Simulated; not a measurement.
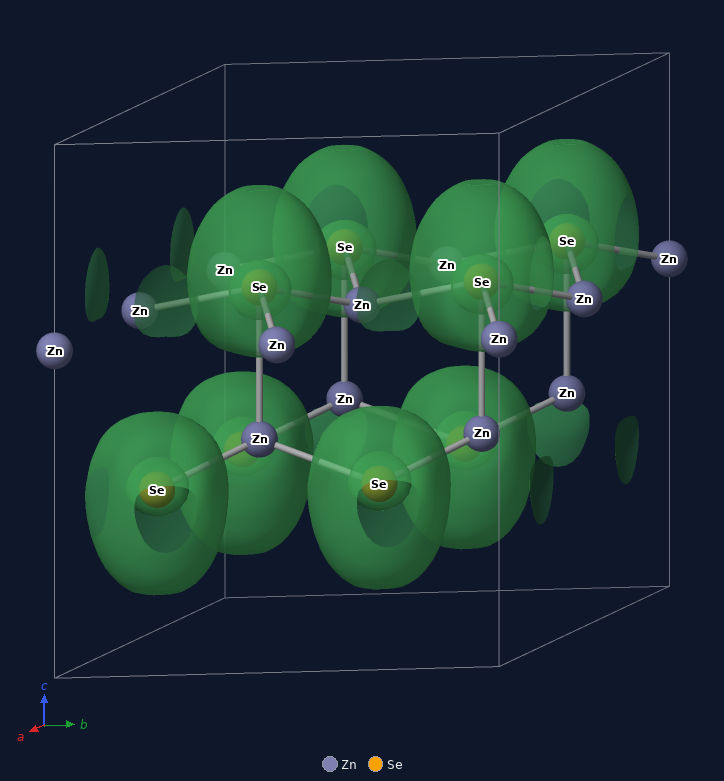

Figure. ZnSe (slab). Isosurface of the ELF at 0.6 (green), seen slightly off an axis. Core shells and regions of very low density are left out. Sticks mark near contacts.

A point of a scan over the structure, not its minimum; PAW files of the earlier set (soft_1).

Computed with DFT PBE+D3(BJ), scalar-relativistic, plane waves, PAW.

Core electrons are frozen (PAW), and the valence fields are smoothed inside the atomic spheres.

Input file:

```
crystal:
  lattice:
    - [4.0653987219, 0.0, 0.0]
    - [-2.032699361, 3.5207385697, 0.0]
    - [0.0, 0.0, 18.0124953652]
  atoms:
    - { symbol: Zn, position: [0.3333333333, 0.6666666667, 0.2640526804] }
    - { symbol: Se, position: [0.6666666667, 0.3333333333, 0.2498265737] }
    - { symbol: Zn, position: [0.0, 1.0, 0.4975432434] }
    - { symbol: Se, position: [0.3333333333, 0.6666666667, 0.4833171366] }
basis:
  ecutwfc: 420
kpoints:
  mp_grid: { grid: [9, 9, 1] }
hamiltonian:
  xc: pbe
  pseudopotentials: { kind: paw, paw: { folder: soft_1 } }
  dispersion: d3bj
scf:
  occupations: { method: gaussian, width: 0.05 }
output:
  forces: true
  eigenvalues: true
  write_density: true
  write_potential: true
  elf: true
  volumetric_format: npy
relax:
  adjacent_minimum: "off"
  f_tol: 0.003
  max_steps: 20
  constraints: [{ site: 1 }, { sites: [0, 2, 3], fix: xy }]
efield:
  axis: 3
  dipole_correction: true
  ramp_width: 0.04
```

Command:

```sh
dft run input.yaml --threads 1 --pin off --max-ram 3072MiB --backend cpu --events-out ev --progress --plain --runs-dir out
```

The fields are those of the run's last geometry, not of the input's.

Question: What do the ELF domains correspond to?

Answer: The surface consists of two regions wrapped around Se (the valence shell of each), counted in one cell of 4 atoms. Counts are for one cell; the picture repeats the cell along the surface.

Values along the shortest contacts:
Zn–Se (2.42 Å): the ELF is about 0.60 at the midpoint. Zn–Se (2.81 Å): the ELF is about 0.40 at the midpoint and 0.15 at its lowest between the atoms.

Cost: the PBE+D3(BJ) relaxation behind this (4 atoms in its input) took 91 s of wall time on one thread of Intel Xeon 6975P-C (Granite Rapids), with a peak memory of 0.5 GiB. The host was shared, so the time is rough. The program was a development build.
